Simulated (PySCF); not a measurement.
# Frequency calculation of CF$_{4}$

The run: frequency calculation of CF$_{4}$. Method and program: PBE0/pcSseg-1 displacements along normal modes, gas phase (PySCF 2.14.0).

The input sets isotopic masses.

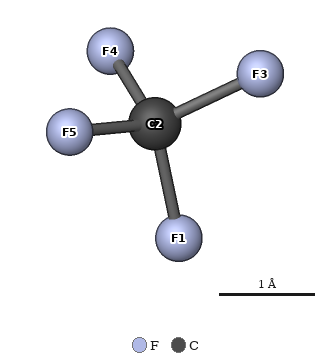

Fig. 1: The structure as given in the input (ball-and-stick view, seen at a tilt; atoms are numbered from 1 in the order of the input). Bond lengths as drawn: C–F 1.32 Å.

## Key numbers

| quantity | value |
| --- | --- |
| outcome | converged |
| wavenumbers, lowest and highest | 434 and 1272 cm⁻¹ |
| hardware | 1 CPU thread, shared host |
| wall time | 43 s |
| peak memory | 0.44 GiB |

## Input file
```
{"job": {"xc": "PBE0", "basis": "pcSseg-1", "grid": 2, "temperatures": [100, 500], "kind": "vib", "mass_numbers": [19, 13, 19, 19, 19]}, "charge": 0, "multiplicity": 1}
F     -0.865191    -0.452824    -0.892939
C      0.006841     0.002328    -0.013743
F     -0.262030     1.264680     0.259504
F     -0.069379    -0.712975     1.092147
F      1.224247    -0.089800    -0.513709
```

The first line tells a small driver script what to run in PySCF; the rest is the geometry in Å.

Command:
```bash
OMP_NUM_THREADS=1 python <driver script> task.json out
```

## What the program printed
```
mode    cm-1    km/mol   phi_rrr   E(+)/cm-1  E(-)/cm-1
  1    434.16     0.00      43.0      79.71      76.61
  2    434.59     0.00       9.4      78.57      77.89
  3    629.04     5.83      -2.5     113.15     113.33
  4    629.51     5.82       5.2     113.50     113.13
  5    629.82     5.81       2.7     113.48     113.28
  6    926.84     0.00     135.5     171.80     162.05
  7   1270.55   424.75    -147.0     223.79     234.34
  8   1271.22   424.81     202.3     236.42     221.89
  9   1271.79   424.65     -63.3     226.78     231.33
```

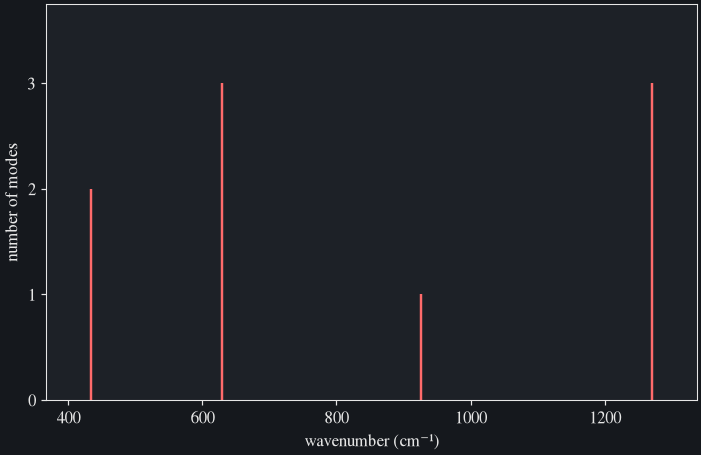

Fig. 2: Harmonic vibrational wavenumbers from the force constants; neighbouring modes closer than 4 cm⁻¹ are counted in one stick. 9 modes from 434 to 1272 cm⁻¹, none imaginary.

Hardware used: one thread of AMD EPYC 9R45. The machine was shared with other jobs.
